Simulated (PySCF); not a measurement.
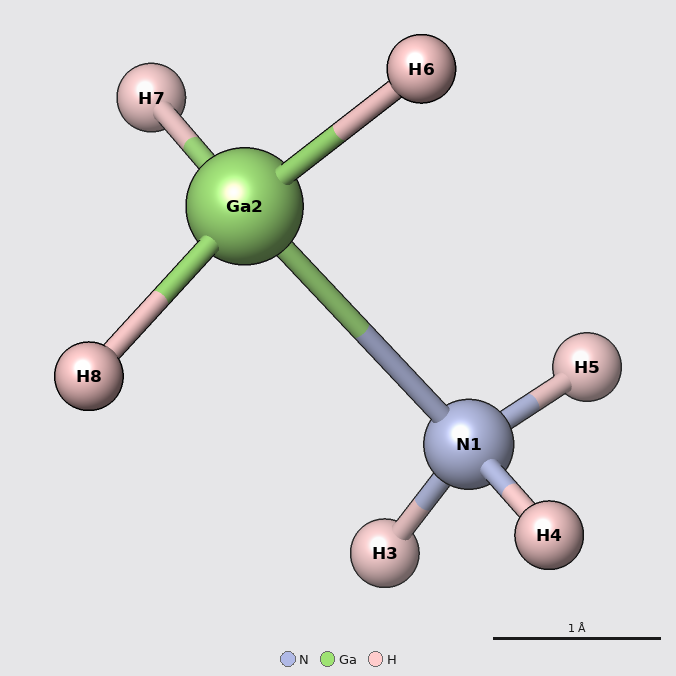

The view is orthographic, and the bar gives the scale. The geometry was computed by an optimisation with PBE0-D3(BJ)/def2-SVP. No frequency run is at hand to confirm it as a minimum.

Give an XYZ file in the frame of the picture: x to the right, y up, z towards the viewer, origin at the mean of the atomic positions.

```xyz
8
GaH6N
N    0.64  -0.68  -0.42
Ga  -0.70   0.75   0.46
H    0.14  -1.33  -1.02
H    1.12  -1.22   0.29
H    1.35  -0.22  -0.99
H    0.36   1.57   1.31
H   -1.26   1.40  -0.87
H   -1.64  -0.27   1.24
```

Cost: the PBE0-D3(BJ)/def2-SVP geometry optimisation behind this (8 atoms in its input) took 11 s of wall time on one thread (processor not recorded).
